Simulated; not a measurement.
Run report: CH₆Al (charge −1), energy and gradient calculation

System: CH₆Al, charge −1, SMILES [CH3][AlH3-].
Method: CCSDT(Q)/MIDI, RHF.

The geometry comes from this level: GFN2-xTB.

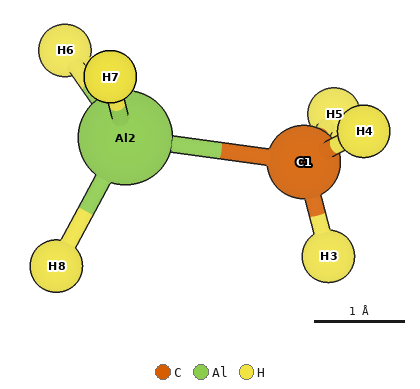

*The structure as given in the input (ball-and-stick view, seen at a tilt; atoms are numbered from 1 in the order of the input). Sticks mark near contacts.*

Bond lengths as drawn: Al–C 2.05 Å, Al–H 1.63 Å and C–H 1.10 Å.

**Input file**
```yaml
crystal:
  periodic: [true, true, true]
  atoms:
    - symbol: C
      position_ang: [-0.185370, 0.110880, -1.047660]
    - symbol: Al
      position_ang: [0.169610, -0.101930, 0.963040]
    - symbol: H
      position_ang: [-0.521810, -0.816370, -1.536220]
    - symbol: H
      position_ang: [0.700640, 0.430360, -1.617480]
    - symbol: H
      position_ang: [-0.960790, 0.856480, -1.281010]
    - symbol: H
      position_ang: [-0.795660, 0.899680, 1.806550]
    - symbol: H
      position_ang: [1.722010, 0.255820, 1.292680]
    - symbol: H
      position_ang: [-0.128620, -1.634930, 1.420110]
basis:
  gaussian:
    orbitals: MIDI.json
    fitting: {mean_field: def2-universal-jfit.json, correlation: def2-SVP-rifit.json}
total_charge: -1
hamiltonian:
  pseudopotentials: {relativity: none}
correlation:
  method: ccsdt_q
  electrons: outside_noble_gas
  diis_vectors: 2
accuracy: high
output: {forces: true}
```

Machine: 1 thread of Arm Neoverse V2, 128 GiB of memory available, shared host.

Launch command:
```bash
dft run input.yaml --threads 1 --pin off --max-ram 2610MiB --events-out events.jsonl --progress --plain --runs-dir runs
```

**What the program printed**
```
Error: YAML parse error: error: line 2 column 3: crystal: missing field `lattice` (a structure is typed as `lattice` and `atoms`, a molecule's as `atoms` in Å alone, or read from a run's directory, `checkpoint`)
 --> <input>:2:3
  |
1 | crystal:
2 |   periodic: [true, true, true]
  |   ^ crystal: missing field `lattice` (a structure is typed as `lattice` and `atoms`, a molecule's as `atoms` in Å alone, or read from a run's directory, `checkpoint`)
3 |   atoms:
4 |     - symbol: C
  |
```

**Outcome**

| quantity | value |
| --- | --- |
| outcome | refused by the program |

**Diagnosis**

Some settings of this run were drawn to be unusual or wrong (periodic set to yes (from no)). The program refused the input: “YAML parse error: error: line 2 column 3: crystal: missing field `lattice` (a structure is typed as `lattice` and `atoms`, a molecule's as `atoms` in Å alone, or read from a run's directory, `checkpoint`) --> <input>:2:3 | 1 | crystal: 2 | periodic: [true, true, true] | ^ crystal: missing field `lattice` (a structure …”

Cost: the run behind this (8 atoms in its input) lasted 0.02 s of wall time on one thread of Arm Neoverse V2. The machine was shared, and the program was a development build.
